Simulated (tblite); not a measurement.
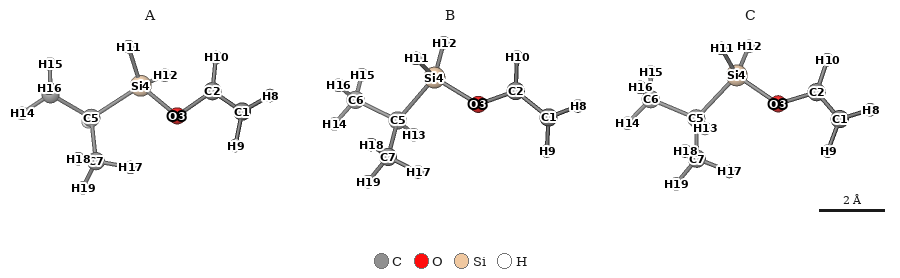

3 geometries from one relaxation of C$_{5}$H$_{12}$OSi, in shuffled order. A ball-and-stick model, seen at a tilt.

Method: tblite, GFN2-xTB geometry optimisation, gas phase. 

Question: Order the frames from highest to lowest energy.

Answer: A, C, B. They are steps 0, 102, 209, at +0.809 eV, +0.036 eV relative to the last. After 209 geometry steps the energy has fallen by 0.809 eV. The atom that moves furthest after the best rigid fit is H12 (1.44 Å). Largest moves by element: H 1.44 Å, C 0.74 Å, Si 0.61 Å, O 0.38 Å. Near-neighbour distances that change, for instance: O3–Si4 1.771 → 1.628 Å, C2–O3 1.402 → 1.347 Å, C1–C2 1.357 → 1.321 Å, C7–H19 1.118 → 1.090 Å. Bond angles that change, for instance: C2–O3–Si4 112.8° → 130.4°, O3–Si4–C5 111.5° → 103.3°, O3–C2–H10 121.8° → 115.6°. Among other motions, groups turn about Si4–C5 by about 60°, C5–C7 by about 35°.

The GFN2-xTB geometry optimisation behind this (19 atoms in its input) took 1.5 s on one thread of Arm Neoverse V1, with a peak memory of 0.18 GiB. The host was shared, so the time is rough.
